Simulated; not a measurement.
## Band-structure calculation of RbCl

System: RbCl (2 atoms in the cell).
Method: DFT, PBE, all-electron LAPW, scalar-relativistic, no spin polarisation.

It belongs to a series of runs on one base structure; here: volume scaled by 0.7, LAPW.

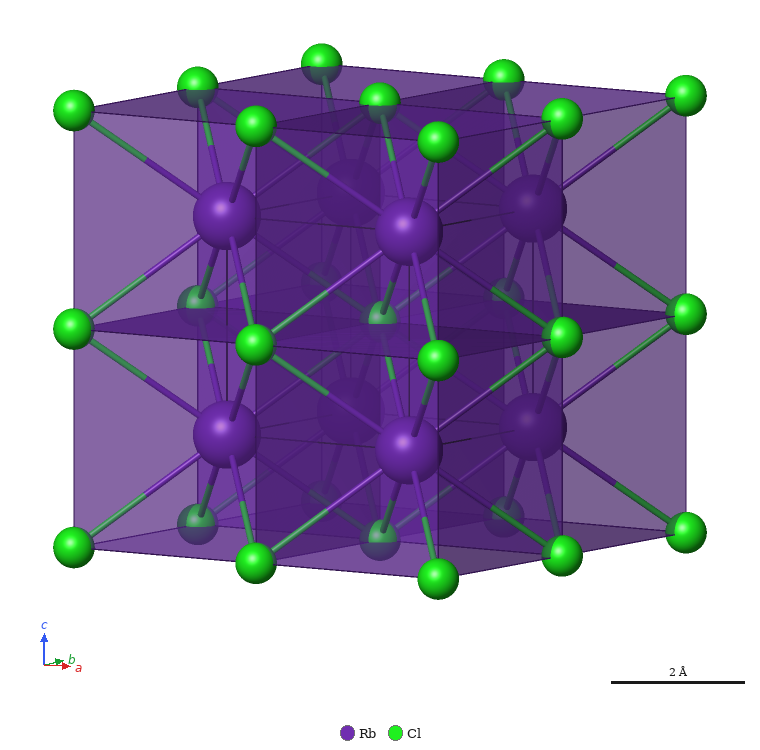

**Figure 1.** The input geometry (polyhedral view of the cell of the calculation, seen at an oblique angle; polyhedra are completed across the faces of the cell).

## Key numbers

| quantity | value |
| --- | --- |
| outcome | converged |
| space group (tolerance 0.01 Å) | Pm-3m (221) |
| electrons in bands (core shells apart) | 42 |
| free energy | −93682.6252 eV |
| Fermi energy | 12.860 eV |
| gap on the k-point mesh | 4.92 eV |
| pressure | 36.51 GPa |
| largest force (length of the vector) | under 0.001 eV/Å |
| hardware | 1 thread of Arm Neoverse V1, 24 GiB of memory available, shared host |
| wall time | 8.7 s |
| peak memory | 0.27 GiB |

## Remarks

The cell is under a pressure of 37 GPa at this level, so it is not at its equilibrium volume.

## Input file
```yaml
crystal:
  lattice:
    - [3.3207609665, 0.0, 0.0]
    - [0.0, 3.3207609665, 0.0]
    - [0.0, 0.0, 3.3207609665]
  atoms:
    - { symbol: Rb, position: [0.0, 0.0, 0.0] }
    - { symbol: Cl, position: [0.5, 0.5, 0.5] }
kpoints:
  mp_grid: { grid: [8, 8, 8] }
  band_path:
    path:
      - [0.0, 0.0, 0.0]
      - [0.0, 0.5, 0.0]
      - [0.5, 0.5, 0.0]
      - [0.0, 0.0, 0.0]
      - [0.5, 0.5, 0.5]
      - [0.0, 0.5, 0.0]
      - [0.5, 0.5, 0.5]
      - [0.5, 0.5, 0.0]
    npoints: 6
scf:
  occupations: { method: fermi_dirac, width: 0.03 }
hamiltonian:
  xc: pbe
  pseudopotentials: { kind: all_electron, lapw: { basis_error: 0.001 } }
output:
  forces: true
  stress: true
  eigenvalues: true
  populations: true
```

Launched with:
```bash
dft run input.yaml --threads 1 --pin off --max-ram 2048MiB --backend cpu --events-out ev --progress --plain --runs-dir out
```

## What the program printed
```
Rb: projections on atomic orbitals take those of the free atom 1s2 2s2 2p6 3s2 3p6 3d10 4s2 4p6 5s1, of charge +0.00 (hamiltonian.pseudopotentials.projection_atoms)
Cl: projections on atomic orbitals take those of the free atom 1s2 2s2 2p6 3s2 3p5, of charge +0.00 (hamiltonian.pseudopotentials.projection_atoms)
LAPW: plane waves up to 6.689 Å⁻¹, error target 1.0e-3 eV per atom; small_component_spin mean_spin; Cl in spheres of 1.400 Å, 15 of its electrons in bands, Dirac shells []; Rb in spheres of 1.476 Å, 27 of its electrons in bands, Dirac shells [] (how accurate: hamiltonian.pseudopotentials.lapw.basis_error, Limitations)
Engine: dft, aarch64-unknown-linux-gnu
Pseudopotentials: kind: all_electron
Pseudopotential: Rb, LAPW, valence charge 27, lapw/all_electron/scalar/gaussian/Rb, Koelling and Harmon's equation, gaussian nucleus
Pseudopotential: Cl, LAPW, valence charge 15, lapw/all_electron/scalar/gaussian/Cl, Koelling and Harmon's equation, gaussian nucleus
Functional definition: PBE
  parameter kappa = 0.804
  parameter beta = 0.06672455060314922
  exchange = pbe_x(kappa = kappa, mu = beta*pi^2/3)
  correlation = pbe_c(beta = beta)
Crystal: 2 atoms, lattice volume = 36.620 Å³
Basis set: ecut = 170.48650135034075 eV, 179 PW (Γ), exchange–correlation at level 2
Bands: 26, of which v1, the nominal top of the filled ones, is band 21 counted from 1 (20 counted from 0)
Symmetry: 48 space group operations
Space group: Pm-3m (ITA 221), of the structure as read, at distance tolerance 3.3e-5 Å
k-points: 35 of 512
Non-local potential: Rb, projectors of the file, none
Non-local potential: Cl, projectors of the file, none
Initial density: superposition of atomic densities (chi_scale 0.1, normalization cell, long waves kept (reshape's long-wave potential 0.00 eV rms))
Initial wavefunctions: plane waves of lowest kinetic energy (no species holds an atomic orbital)
Functional: x = pbe(κ = 0.804, μ = 0.2195149727645171), c = pbe(β = 0.06672455060314922)
iter 1 solved again at ethr=1.05e-3 eV; its pass at ethr=1.00e-1 eV (dr2=4.40e-1 eV) is discarded
SCF iter   1: F=—  HF=-93682.956471 eV  |F-HF|=—  |Δ(HF+E_count)|=         —  Δρ=2.54e-2  dr2=4.39e-1  ethr=1.05e-3  ⟨swp⟩=2.2  Hψ=5641  notcnv=0
preconditioner: auto → Resta (q_TF=auto, 2.791 Å⁻¹)  ε∞=2.8  [insulator: Δε(μ)=5.817 eV  Ē_g=18.287 eV  σ=0.030 eV  W_gap=1.00  n_scr=18 (ndim 8)  ℏωp=24.5 eV  f_vac=0.000  D(μ)=0.00/eV (n_scr^D=0)  ε∞_Penn≈2.8]
SCF iter   2: F=—  HF=-93682.635500 eV  |F-HF|=—  |Δ(HF+E_count)|=   3.21e-1  Δρ=1.12e-2  dr2=9.44e-2  ethr=1.05e-3  ⟨swp⟩=3.0  Hψ=3016  notcnv=0
SCF iter   3: F=—  HF=-93682.624286 eV  |F-HF|=—  |Δ(HF+E_count)|=   1.12e-2  Δρ=6.17e-3  dr2=3.01e-2  ethr=2.25e-4  ⟨swp⟩=2.0  Hψ=2925  notcnv=0
iter 4 solved again at ethr=5.90e-7 eV; its pass at ethr=7.17e-5 eV (dr2=2.48e-4 eV) is discarded
SCF iter   4: F=—  HF=-93682.625298 eV  |F-HF|=—  |Δ(HF+E_count)|=   1.01e-3  Δρ=7.35e-4  dr2=2.47e-4  ethr=5.90e-7  ⟨swp⟩=2.0  Hψ=4711  notcnv=0
SCF iter   5: F=—  HF=-93682.625286 eV  |F-HF|=—  |Δ(HF+E_count)|=   1.23e-5  Δρ=2.26e-4  dr2=1.07e-5  ethr=5.89e-7  ⟨swp⟩=2.7  Hψ=2785  notcnv=0
SCF iter   6: F=—  HF=-93682.625228 eV  |F-HF|=—  |Δ(HF+E_count)|=   5.84e-5  Δρ=8.02e-5  dr2=1.66e-6  ethr=2.56e-8  ⟨swp⟩=2.9  Hψ=2835  notcnv=0
SCF iter   7: F=—  HF=-93682.625216 eV  |F-HF|=—  |Δ(HF+E_count)|=   1.14e-5  Δρ=2.22e-5  dr2=1.61e-7  ethr=3.95e-9  ⟨swp⟩=3.0  Hψ=2932  notcnv=0
SCF iter   8: F=-93682.625217 eV  HF=-93682.625217 eV  |F-HF|=4.66e-10  |Δ(HF+E_count)|=   2.45e-7  Δρ=2.60e-6  dr2=2.81e-9  ethr=3.83e-10  ⟨swp⟩=3.0  Hψ=2951  notcnv=0
SCF 1 converged in 8 iterations: F = -93682.625217 eV  dr2 = 2.81e-9
```

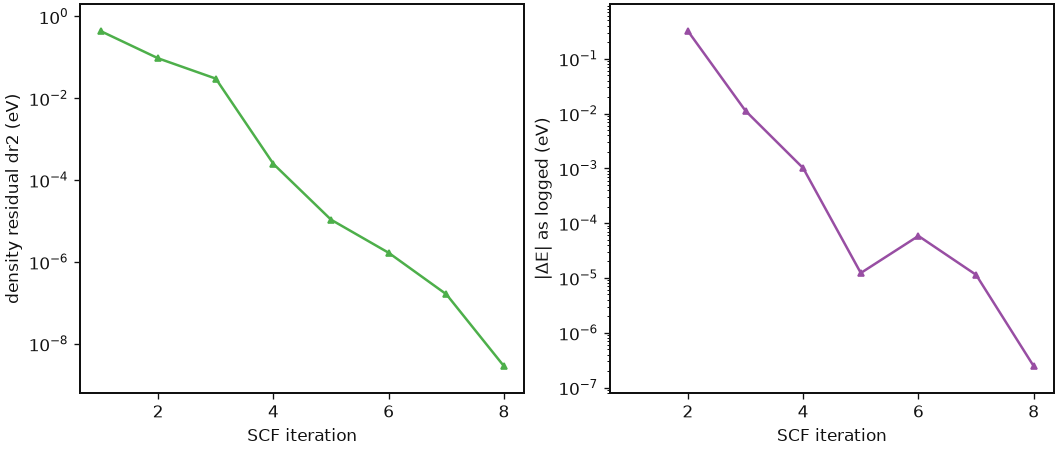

**Figure 2.** Convergence of the self-consistent field: density residual dr2 and size of the energy change against the SCF iteration. The residual falls at every step.

```
NSCF: frozen V_eff on 43 k-points
SCF converged after 8 iterations
Free energy (F): -93682.625217 eV
Harris-Foulkes:  -93682.625217 eV  (|F-HF|=4.66e-10)
Internal energy: -93682.625217 eV  (E = F + TS)
E sigma→0 (E₀):  -93682.625217 eV
Fermi energy:    12.860164 eV
--- Per-component energies (eV) ---
  E_band       = -4117.821427
  E_kinetic    = 96052.249454
  E_xc         = -3518.551138
  E_electrostatic = -186216.323533  (all electrons and nuclei)
  E_smearing   = -0.000000  (= −TS)
  E_closure    = 0.000000  (closes the sum)
  E_atoms      = -93677.926315  (free atoms, spherical and without spin; not in F)
  Σ components = -93682.625217   (vs F -93682.625217, Δ=0.00e0)
  Basis errors (estimates in eV, not in F): energy 3.9e-4 per atom: plane waves 3.6e-4 (1.8e-4 summed), levels above the bands 3.6e-133, relativity 3.0e-8, radial functions 3.6e-5, core shells 7.3e-15; eigenvalues (radial functions only) 3.1e-5; not estimated: angular momenta, meshes, grids; target (lapw.basis_error) 1.0e-3; muffin-tin radii Cl 1.400 Å, Rb 1.476 Å
--- Forces (eV/Å), atoms counted from 1 ---
  atom   1  Rb     0.00000000     0.00000000     0.00000000
  atom   2  Cl     0.00000000     0.00000000     0.00000000
  max |Σ_I F_I| component: 2.03e-30 eV/Å
--- Stress (GPa, compression-positive) ---
       36.510493      -0.000000      -0.000000
       -0.000000      36.510493       0.000000
       -0.000000       0.000000      36.510493
  P = ⅓ Tr σ = 36.5105 GPa (365.105 kbar)
--- Band table (eV; the first three rows and the last of 35) ---
  k-point 0: bands = ["-279.3396", "-233.3018", "-206.2124", "-206.2124", "-206.2124", "-172.1948", "-172.1948", "-172.1948", "-85.3819", "-85.3819", "-85.3800", "-85.3800", "-85.3800", "-14.1541", "-3.2336", "2.3324", "2.3324", "2.3324", "10.3912", "10.3912", "10.3912", "15.3144", "15.3144", "18.7707", "22.5335", "22.5335"]
  k-point 1: bands = ["-279.3396", "-233.3018", "-206.2124", "-206.2124", "-206.2124", "-172.1948", "-172.1948", "-172.1948", "-85.3819", "-85.3819", "-85.3800", "-85.3800", "-85.3800", "-14.1132", "-3.3220", "2.2759", "2.3891", "2.3891", "9.8163", "10.2767", "10.2767", "15.5063", "16.0706", "19.3759", "22.4465", "22.4465"]
  k-point 2: bands = ["-279.3396", "-233.3018", "-206.2124", "-206.2124", "-206.2124", "-172.1948", "-172.1948", "-172.1948", "-85.3819", "-85.3818", "-85.3800", "-85.3800", "-85.3800", "-14.0114", "-3.5560", "2.2250", "2.5325", "2.5325", "8.6588", "9.9906", "9.9906", "16.0728", "17.9579", "20.6825", "22.4294", "22.4294"]
  k-point 34: bands = ["-279.3396", "-233.3018", "-206.2124", "-206.2124", "-206.2124", "-172.1948", "-172.1948", "-172.1948", "-85.3817", "-85.3817", "-85.3800", "-85.3800", "-85.3800", "-13.4357", "-2.3833", "1.3207", "1.3207", "1.3207", "7.1972", "7.1972", "7.1972", "22.6164", "22.6164", "22.6164", "23.1224", "23.1224"]
--- Löwdin populations: 2 sites ---
  site symbol       q [e]
     0     Rb     36.1992
     1     Cl     17.6843
  spilling = 0.002158 (of n_electrons = 54.000000)
```

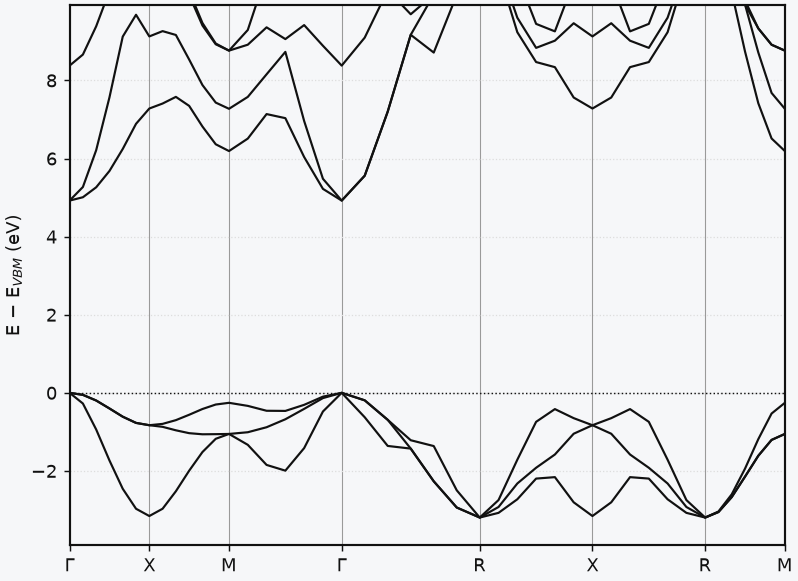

**Figure 3.** Band structure along Γ–X–M–Γ–R–X–R–M, with energies from the valence-band top. There is a gap of 4.92 eV on this path, direct, at Γ.
